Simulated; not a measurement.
Input

```
crystal:
  lattice:
    - [8.5913473914, 0.0, 0.0]
    - [4.2956736957, 7.4403250937, 0.0]
    - [0.0, 0.0, 29.0148057707]
  atoms:
    - { symbol: Al, position: [0.0, 0.0, 0.2067909759] }
    - { symbol: Al, position: [0.0, 0.3333333333, 0.2067909759] }
    - { symbol: Al, position: [0.0, 0.6666666667, 0.2067909759] }
    - { symbol: Al, position: [0.3333333333, 0.0, 0.2067909759] }
    - { symbol: Al, position: [0.3333333333, 0.3333333333, 0.2067909759] }
    - { symbol: Al, position: [0.3333333333, 0.6666666667, 0.2067909759] }
    - { symbol: Al, position: [0.6666666667, 0.0, 0.2067909759] }
    - { symbol: Al, position: [0.6666666667, 0.3333333333, 0.2067909759] }
    - { symbol: Al, position: [0.6666666667, 0.6666666667, 0.2067909759] }
    - { symbol: Al, position: [0.1111111111, 0.1111111111, 0.2873797831] }
    - { symbol: Al, position: [0.1111111111, 0.4444444444, 0.2873797831] }
    - { symbol: Al, position: [0.1111111111, 0.7777777778, 0.2873797831] }
    - { symbol: Al, position: [0.4444444444, 0.1111111111, 0.2873797831] }
    - { symbol: Al, position: [0.4444444444, 0.4444444444, 0.2873797831] }
    - { symbol: Al, position: [0.4444444444, 0.7777777778, 0.2873797831] }
    - { symbol: Al, position: [0.7777777778, 0.1111111111, 0.2873797831] }
    - { symbol: Al, position: [0.7777777778, 0.4444444444, 0.2873797831] }
    - { symbol: Al, position: [0.7777777778, 0.7777777778, 0.2873797831] }
    - { symbol: Al, position: [0.2222222222, 0.2222222222, 0.3679685904] }
    - { symbol: Al, position: [0.2222222222, 0.5555555556, 0.3679685904] }
    - { symbol: Al, position: [0.2222222222, 0.8888888889, 0.3679685904] }
    - { symbol: Al, position: [0.5555555556, 0.2222222222, 0.3679685904] }
    - { symbol: Al, position: [0.5555555556, 0.5555555556, 0.3679685904] }
    - { symbol: Al, position: [0.5555555556, 0.8888888889, 0.3679685904] }
    - { symbol: Al, position: [0.8888888889, 0.2222222222, 0.3679685904] }
    - { symbol: Al, position: [0.8888888889, 0.5555555556, 0.3679685904] }
    - { symbol: Al, position: [0.8888888889, 0.8888888889, 0.3679685904] }
    - { symbol: Al, position: [0.0, 0.0, 0.4485573977] }
    - { symbol: Al, position: [0.0, 0.3333333333, 0.4485573977] }
    - { symbol: Al, position: [0.0, 0.6666666667, 0.4485573977] }
    - { symbol: Al, position: [0.3333333333, 0.0, 0.4485573977] }
    - { symbol: Al, position: [0.3333333333, 0.3333333333, 0.4485573977] }
    - { symbol: Al, position: [0.3333333333, 0.6666666667, 0.4485573977] }
    - { symbol: Al, position: [0.6666666667, 0.0, 0.4485573977] }
    - { symbol: Al, position: [0.6666666667, 0.3333333333, 0.4485573977] }
    - { symbol: Al, position: [0.6666666667, 0.6666666667, 0.4485573977] }
    - { symbol: C, position: [0.2446151189, 0.3333333333, 0.5760784995] }
    - { symbol: C, position: [0.4220515478, 0.3333333333, 0.5760784995] }
    - { symbol: H, position: [0.1301609997, 0.4702839352, 0.5760784995] }
    - { symbol: H, position: [0.2328739848, 0.2648579652, 0.5456649579] }
    - { symbol: H, position: [0.2328739848, 0.2648579652, 0.606492041] }
    - { symbol: H, position: [0.5365056669, 0.1963827314, 0.5760784995] }
    - { symbol: H, position: [0.4337926819, 0.4018087015, 0.5456649579] }
    - { symbol: H, position: [0.4337926819, 0.4018087015, 0.606492041] }
scf:
  occupations: { method: gaussian, width: 0.1 }
output:
  forces: true
  stress: false
  efg: {}
  write_density: true
  write_potential: true
  elf: true
  volumetric_format: npy
hamiltonian:
  xc: pbe
  dispersion: d3bj
efield:
  axis: 3
  dipole_correction: true
kpoints:
  mp_grid: { grid: [5, 5, 1] }
relax:
  f_tol: 0.02
  constraints:
    - { sites: [9, 10, 11, 12, 13, 14, 15, 16, 17, 0, 1, 2, 3, 4, 5, 6, 7, 8] }
```

Run with:

```sh
dft run input.yaml --threads 8 --pin off --max-ram 20480MiB --backend cpu --events-out ev --progress --plain --runs-dir out
```

The fields are those of the relaxed geometry.

These are results of DFT PBE+D3(BJ), scalar-relativistic, plane waves, PAW, not measurements.

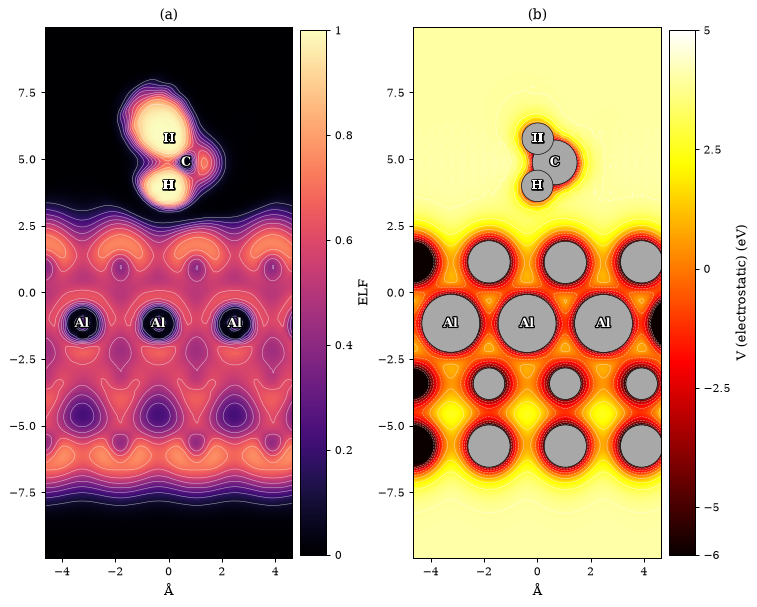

Al$_{18}$H$_{3}$C (slab). (a) ELF; (b) electrostatic potential (local pseudopotential plus Hartree) felt by an electron on the (100) plane of the calculation cell, a cut from vacuum to vacuum. Grey discs cover the atomic cores in the potential map.

Q: Describe what can be read from this map.

A: The plane passes through Al, C and H nuclei.
Atoms just off the plane (Al, 0.7 Å away) can leave unmarked features too.
C–H (1.10 Å): the ELF climbs to about 1 towards the hydrogen, as it does in any bond to H; a covalent bond by its length.
Al–Al (2.87 Å): the ELF peaks at about 0.60 between the atoms.
Outside the cores the potential energy rises away from the atoms and is highest in the vacuum; its zero is arbitrary.

Q: Metal or insulator at this level of theory?

A: It is metallic or semimetallic at this level of theory: no gap opens.

Run time: the PBE+D3(BJ) relaxation behind this (44 atoms in its input) needed 3.9 min of wall time on 8 threads of Arm Neoverse V1, with a peak memory of 7.6 GiB. The host was shared, and the program was a development build.
